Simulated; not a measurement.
# Cl on Mg(0001): change of the work function

Aim: the work function of Mg(0001) at several coverages of Cl (fcc site), and the dipole that each adsorbate carries.

Main program and level: unnamed code; plane-wave DFT, PBE, built-in PAW.

**1. The structure**

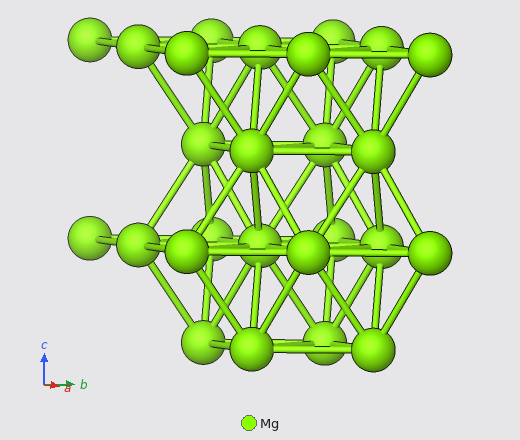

The cell as given, from the side, with the c axis up (magnesium green). 2×2×1 cells are drawn. Some periodic images of atoms are drawn too.

The cell holds 4 atoms: 4 Mg. Cell: a = 3.210 Å, b = 3.210 Å, c = 25.820 Å, α = 90.0°, β = 90.0°, γ = 60.0°. Vacuum lies along c.

**2. The clean slab**

The bare slab comes first, as the zero from which every change is counted. The two lowest layers are held at bulk places and the upper ones relax. The dipole correction removes the false field that a one-sided slab makes across the periodic vacuum, so each face gets a flat vacuum level of its own.

The input, input.yaml:

```yaml
crystal:
  lattice:
    - [3.21, 0.0, 0.0]
    - [1.605, 2.7799415461, 0.0]
    - [0.0, 0.0, 25.81956]
  atoms:
    - { symbol: Mg, position: [0.6666666667, 0.6666666667, 0.3485729424] }
    - { symbol: Mg, position: [0.0, 0.0, 0.4495243141] }
    - { symbol: Mg, position: [0.6666666667, 0.6666666667, 0.5504756859] }
    - { symbol: Mg, position: [0.0, 0.0, 0.6514270576] }
kpoints:
  mp_grid: { grid: [12, 12, 1] }
hamiltonian:
  xc: pbe
scf:
  occupations: { method: fermi_dirac, width: 0.1 }
  convergence: { dr2_threshold: 1.0e-08 }
efield:
  axis: 3
  dipole_correction: true
  ramp_position: 0.97
  ramp_width: 0.06
relax:
  f_tol: 0.02
  max_steps: 60
  constraints: [{ sites: [0, 1] }]
output:
  write_potential: true
  write_density: true
  volumetric_format: npy
```

Run with:

```console
$ dft run input.yaml --threads 4 --pin off --max-ram 16384MiB --backend cpu --events-out ev --progress --plain --runs-dir out
```

Numbers of over 12 decimals in the logs are rounded to 6 here.

Output:

```text
Engine: dft, aarch64-unknown-linux-gnu
Pseudopotentials: kind: paw
Pseudopotential: Mg, paw, valence charge 10, recommended cutoff 420 eV (normal), Mg.paw
Functional definition: PBE
  parameter kappa = 0.804
  parameter beta = 0.066725
  exchange = pbe_x(kappa = kappa, mu = beta*pi^2/3)
  correlation = pbe_c(beta = beta)
Crystal: 4 atoms, lattice volume = 230.404 Å³
Basis set: ecut = 420 eV, 4575 PW (Γ), exchange–correlation on 48×48×360 points (8 copies of the dense FFT grid, shifted against one another)
Bands: 24, of which v1, the nominal top of the filled ones, is band 20 counted from 1 (19 counted from 0)
Symmetry: 6 space group operations
k-points: 19 of 144 (time reversal used)
Non-local potential: Mg, projectors of the file, l = 0: 3, l = 1: 2, l = 2: 1
PAW form: soft (Blöchl's): semilocal exchange-correlation on the pseudo side does not see the compensation charge
PAW one-centre angular grid: Mg, 110 points (default); XC on 64 Gauss nodes
Initial density: superposition of atomic densities (neutral atoms: chi_scale 0, normalization atom), corrected by the library's trained network
Initial wavefunctions: pseudopotential atomic-orbital guess
Functional: x = pbe(κ = 0.804, μ = 0.219515), c = pbe(β = 0.066725)
SCF iter   1: F=—  HF=-7694.613554 eV  |F-HF|=—  |Δ(HF+E_count)|=         —  Δρ=7.47e-4  dr2=5.39e-3  ethr=1.77e-3  p=0.000 e·Å  D=2.46e-14 V/Å  ΔV_dip=-0.00 eV  dr2_dipole=1.19e-8  V_vac-E_F(+/−)=3.79/3.79 eV  ⟨swp⟩=8.1  Hψ=2477  notcnv=0
efield: sawtooth ramp at fractional position 0.9700 (set: `efield.ramp_position`, or a place that a band, a saddle search or an elastic batch's reference lends), width 0.0600; the density the first Hamiltonian is built on has a dipole p = 0.000 e·Å; the dipole correction subtracts the counter field D = 2.46e-14 V/Å, which shifts the + side's vacuum level by -0.00 eV against the − side's; the planar-averaged density in the ramp window peaks in size at 1.5e-5 e/Å³
preconditioner: auto → LDOS  [metal: Δε(μ)=0.163 eV  Ē_g=4.548 eV  σ=0.100 eV  W_gap=0.39  n_scr=16 (ndim 8)  ℏωp=6.9 eV  f_vac=0.528  D(μ)=2.23/eV (n_scr^D=10)  β→1.0]
SCF iter   2: F=—  HF=-7694.613895 eV  |F-HF|=—  |Δ(HF+E_count)|=   3.41e-4  Δρ=2.82e-4  dr2=3.90e-4  ethr=1.35e-5  p=0.000 e·Å  D=1.21e-5 V/Å  ΔV_dip=-0.00 eV  dr2_dipole=1.36e-8  V_vac-E_F(+/−)=3.82/3.82 eV  ⟨swp⟩=2.1  Hψ=706  notcnv=0
SCF iter   3: F=—  HF=-7694.613927 eV  |F-HF|=—  |Δ(HF+E_count)|=   3.18e-5  Δρ=9.30e-5  dr2=4.23e-5  ethr=9.74e-7  p=-0.000 e·Å  D=-5.78e-8 V/Å  ΔV_dip=0.00 eV  dr2_dipole=1.56e-10  V_vac-E_F(+/−)=3.80/3.80 eV  ⟨swp⟩=2.3  Hψ=617  notcnv=0
SCF iter   4: F=—  HF=-7694.613950 eV  |F-HF|=—  |Δ(HF+E_count)|=   2.27e-5  Δρ=2.68e-5  dr2=4.91e-6  ethr=1.06e-7  p=-0.000 e·Å  D=-1.87e-7 V/Å  ΔV_dip=0.00 eV  dr2_dipole=4.57e-11  V_vac-E_F(+/−)=3.79/3.79 eV  ⟨swp⟩=2.0  Hψ=527  notcnv=0
SCF iter   5: F=—  HF=-7694.613928 eV  |F-HF|=—  |Δ(HF+E_count)|=   2.16e-5  Δρ=6.90e-6  dr2=4.91e-7  ethr=1.23e-8  p=-0.000 e·Å  D=-1.87e-7 V/Å  ΔV_dip=0.00 eV  dr2_dipole=4.51e-11  V_vac-E_F(+/−)=3.79/3.79 eV  ⟨swp⟩=2.1  Hψ=509  notcnv=0
SCF iter   6: F=—  HF=-7694.613928 eV  |F-HF|=—  |Δ(HF+E_count)|=   2.89e-7  Δρ=1.60e-6  dr2=2.03e-8  ethr=1.23e-9  p=-0.000 e·Å  D=-9.95e-8 V/Å  ΔV_dip=0.00 eV  dr2_dipole=1.03e-12  V_vac-E_F(+/−)=3.79/3.79 eV  ⟨swp⟩=2.0  Hψ=530  notcnv=0
SCF iter   7: F=-7694.613928 eV  HF=-7694.613928 eV  |F-HF|=7.70e-10  |Δ(HF+E_count)|=   7.81e-9  Δρ=3.80e-7  dr2=3.37e-10  ethr=2.50e-11  p=-0.000 e·Å  D=-9.49e-9 V/Å  ΔV_dip=0.00 eV  dr2_dipole=6.65e-13  V_vac-E_F(+/−)=3.79/3.79 eV  ⟨swp⟩=8.7  Hψ=2636  notcnv=0
SCF 1 converged in 7 iterations: F = -7694.613928 eV  dr2 = 3.37e-10
  greatest PAW one-centre occupation: 1.000 electrons in one spin orbital (limit 2), on the Mg atom at site 2 (counted from 0), in its partial waves of l = 0
relax step   1: F+E_penalty+E_count = -7694.61392834 eV  Δ(F+E_penalty+E_count) = +0.000e0 eV  max|allowed force component| = 4.415e-2 eV/Å  Δτ_max = 0.0000 Å  (7 SCF iters, accepted)
Initial density: handed on by an earlier stage of this run
Initial wavefunctions: those handed on with the density
iter 1 solved again at ethr=7.55e-6 eV; its pass at ethr=3.10e-3 eV (dr2=3.02e-3 eV) is discarded
SCF iter   1: F=—  HF=-7694.614720 eV  |F-HF|=—  |Δ(HF+E_count)|=         —  Δρ=2.19e-4  dr2=9.85e-4  ethr=7.55e-6  p=-0.000 e·Å  D=-2.58e-8 V/Å  ΔV_dip=0.00 eV  dr2_dipole=5.18e-5  V_vac-E_F(+/−)=3.79/3.79 eV  ⟨swp⟩=2.3  Hψ=1585  notcnv=0
efield: sawtooth ramp at fractional position 0.9700 (set: `efield.ramp_position`, or a place that a band, a saddle search or an elastic batch's reference lends), width 0.0600; the density the first Hamiltonian is built on has a dipole p = -0.000 e·Å; the dipole correction subtracts the counter field D = -2.58e-8 V/Å, which shifts the + side's vacuum level by +0.00 eV against the − side's; the planar-averaged density in the ramp window peaks in size at 3.7e-7 e/Å³
preconditioner: auto → LDOS  [metal: Δε(μ)=0.173 eV  Ē_g=4.535 eV  σ=0.100 eV  W_gap=0.41  n_scr=16 (ndim 8)  ℏωp=6.9 eV  f_vac=0.529  D(μ)=2.24/eV (n_scr^D=10)  β→1.0]
SCF iter   2: F=—  HF=-7694.614661 eV  |F-HF|=—  |Δ(HF+E_count)|=   5.90e-5  Δρ=7.35e-5  dr2=3.77e-5  ethr=2.46e-6  p=-0.000 e·Å  D=-6.75e-5 V/Å  ΔV_dip=0.00 eV  dr2_dipole=1.71e-6  V_vac-E_F(+/−)=3.79/3.79 eV  ⟨swp⟩=2.0  Hψ=503  notcnv=0
SCF iter   3: F=—  HF=-7694.614690 eV  |F-HF|=—  |Δ(HF+E_count)|=   2.95e-5  Δρ=2.08e-5  dr2=3.89e-6  ethr=9.43e-8  p=0.000 e·Å  D=9.60e-5 V/Å  ΔV_dip=-0.00 eV  dr2_dipole=1.73e-10  V_vac-E_F(+/−)=3.79/3.79 eV  ⟨swp⟩=2.0  Hψ=776  notcnv=0
SCF iter   4: F=—  HF=-7694.614664 eV  |F-HF|=—  |Δ(HF+E_count)|=   2.60e-5  Δρ=5.71e-6  dr2=4.02e-7  ethr=9.73e-9  p=0.000 e·Å  D=1.11e-4 V/Å  ΔV_dip=-0.00 eV  dr2_dipole=1.70e-8  V_vac-E_F(+/−)=3.79/3.79 eV  ⟨swp⟩=2.0  Hψ=522  notcnv=0
SCF iter   5: F=-7694.614664 eV  HF=-7694.614664 eV  |F-HF|=2.90e-9  |Δ(HF+E_count)|=   3.01e-8  Δρ=1.43e-6  dr2=7.83e-9  ethr=2.50e-11  p=0.000 e·Å  D=1.31e-4 V/Å  ΔV_dip=-0.00 eV  dr2_dipole=1.09e-9  V_vac-E_F(+/−)=3.79/3.79 eV  ⟨swp⟩=7.8  Hψ=2951  notcnv=0
SCF 2 converged in 5 iterations: F = -7694.614664 eV  dr2 = 7.83e-9
  greatest PAW one-centre occupation: 1.000 electrons in one spin orbital (limit 2), on the Mg atom at site 1 (counted from 0), in its partial waves of l = 0
relax step   2: F+E_penalty+E_count = -7694.61466413 eV  Δ(F+E_penalty+E_count) = -7.358e-4 eV  max|allowed force component| = 1.544e-2 eV/Å  Δτ_max = 0.0287 Å  (5 SCF iters, accepted)
NSCF: frozen V_eff on 19 k-points
the band table was solved once a step of the walk had ended and its energy, with any forces and stress, was formed, with the checks that follow a solve (2497 applications of the Hamiltonian). They found nothing against the state; the energy, forces and stress were not computed again (output.eigenvalues in the input reference)
WARN: The output density's exchange-correlation potential varies sharply where the density is thin. Do not read a vacuum level from v_tot or v_xc, or from such a field of the output density. On a cell that repeats whose density bears no net charge and no dipole along the vacuum's axis use v_es (v_loc + v_h of the components); under efield.dipole_correction with no amplitude use v_es + v_field, which holds any externa [...]
SCF converged after 5 iterations
Free energy (F): -7694.614664 eV
Harris-Foulkes:  -7694.614664 eV  (|F-HF|=2.90e-9)
Internal energy: -7694.543245 eV  (E = F + TS)
E sigma→0 (E₀):  -7694.578954 eV
Entropy (-TS):   -0.071420 eV (-17.855 meV/atom)
Fermi energy:    0.029478 eV
Dipole field:    D = 0.000172 V/Å  (p = 0.000219 e·Å, saw-weighted, corrected)
Work function:   Φ+ = 3.7873 eV   Φ− = 3.7918 eV
Levels:          The Fermi level and band energies are counted from a zero that moves with the ramp; work functions are not
--- Per-component energies (eV) ---
  E_band       = -1655.090313
  E_kinetic    = 297.500953
  E_local      = -32041.579238  (includes V_loc(G=0)·N_el)
  E_nonlocal   = 383.077103
  E_hartree    = 14982.417456
  E_xc         = -112.093321
  E_vxc        = -144.525410  (∫ρ·V_xc dr)
  E_paw        = -1170.697246  (= ΣΔE_a)
  E_vpaw       = -114.398191  (= ΣTr[D̂ρ^β])
  E_aug_tail   = -0.000015  (compensation charges beyond the density's cutoff)
  E_efield     = 0.000000  (sawtooth field / dipole correction)
  E_vefield    = -0.000058  (∫n·V_field dr)
  E_ewald      = 9966.831063
  E_smearing   = -0.071420  (= −TS)
  E_closure    = -0.000000  (closes the sum)
  Σ components = -7694.614664   (vs F -7694.614664, Δ=0.00e0)
--- Forces (eV/Å), atoms counted from 1 ---
  atom   1  Mg    -0.00000000     0.00000000    -0.04352536
  atom   2  Mg     0.00000000    -0.00000000     0.03942650
  atom   3  Mg    -0.00000000     0.00000000    -0.01135302
  atom   4  Mg     0.00000000    -0.00000000     0.01543563
  max |Σ_I F_I| component: 1.63e-5 eV/Å
--- Band table (eV; the first three rows and the last of 19) ---
  k-point 0: bands = [... 16 lower, -6.5118, -5.7358, -4.4563, -2.7079, -0.9499, 1.2324, 2.8336, 3.6962]
  k-point 1: bands = [... 16 lower, -6.3761, -5.6010, -4.3227, -2.5750, -0.8237, 1.3598, 2.9633, 3.8279]
  k-point 2: bands = [... 16 lower, -5.9704, -5.1979, -3.9232, -2.1781, -0.4451, 1.7374, 3.3475, 4.2198]
  k-point 18: bands = [... 16 lower, -0.2640, -0.2571, -0.2503, 0.4095, 0.4203, 0.4303, 1.5893, 2.1911]
--- Relaxed structure (2 steps of the walk, 2 accepted, 0 SCFs on fresh bases) ---
  F+E_penalty+E_count = -7694.61466413 eV   max|allowed force component| = 1.544e-2 eV/Å
  atoms:
    - { symbol: Mg, position: [0.666667, 0.666667, 0.348573] }
    - { symbol: Mg, position: [0.0, 0.0, 0.449524] }
    - { symbol: Mg, position: [0.666667, 0.666667, 0.550673] }
    - { symbol: Mg, position: [0, 0, 0.652538] }
```

Wall time 3.7 s (4 threads of Arm Neoverse V1, shared host); peak memory 0.47 GiB; 14 s of CPU time.

Step by step:

```
step  energy less that of the first step (eV)  largest force component (eV/Å)
   1                                   0.0000                          0.0442
   2                                  -0.0007                          0.0154
```

Forces are held to the 6 operations that the run works with; a distortion that breaks them can't arise in this run.

The atoms that moved most (Å):

```
atom     dx     dy     dz  length
 Mg4  0.000  0.000  0.029   0.029
 Mg3  0.000  0.000  0.005   0.005
```

Final coordinates:

```cif
data_structure
_symmetry_space_group_name_H-M 'P 1'
_symmetry_Int_Tables_number 1
_cell_length_a 3.2100
_cell_length_b 3.2100
_cell_length_c 25.8196
_cell_angle_alpha 90.000
_cell_angle_beta 90.000
_cell_angle_gamma 60.000
_cell_volume 230.40
loop_
_atom_site_label
_atom_site_type_symbol
_atom_site_fract_x
_atom_site_fract_y
_atom_site_fract_z
_atom_site_occupancy
Mg1 Mg 0.66667 0.66667 0.34857 1
Mg2 Mg 0.00000 0.00000 0.44952 1
Mg3 Mg 0.66667 0.66667 0.55067 1
Mg4 Mg 0.00000 0.00000 0.65254 1
```

This step gave:

```yaml
energy_at_zero_smearing: -7694.5790 eV
work_function_upper_face: 3.787 eV
dipole_along_the_normal: 2.19e-4 e·Å
```

Running mean over 2.60652 Å of the planar mean; the ramp of the sawtooth is left out. Electron's electrostatic potential energy less the Fermi level against z:

```
z (Å)  electron's electrostatic potential energy less the Fermi level (eV)
    4                                                                 3.79
    6                                                                 3.64
    8                                                                -2.09
   10                                                                -4.04
   12                                                                -3.99
   14                                                                -4.00
   16                                                                -3.97
   18                                                                -1.31
   20                                                                 3.68
   22                                                                 3.79
```

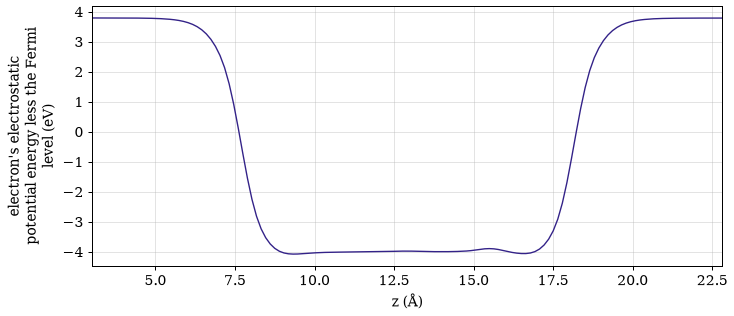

Electron's electrostatic potential energy less the Fermi level against z.

The relaxation took 2 steps and lowered the energy by 7.4e-4 eV; the largest force on the free atoms ends at 0.015 eV/Å.

The work function of the upper face is 3.79 eV.

[end of part 1 of 4]

[Logs are printed without paths, hosts, clocks, repeated set-up lines and the standing remarks that a program may print on its own settings, such as how far it seeks lower states.]

[Hosts, paths, dates, database ids (printed as entryN), source tags and the programs' standing remarks are cut or masked in the printed files.]

[Maps of the electrostatic potential energy from the program leave out the sawtooth potential of an applied field or a dipole correction, so their vacuum need not be flat; planar profiles and work functions include it.]
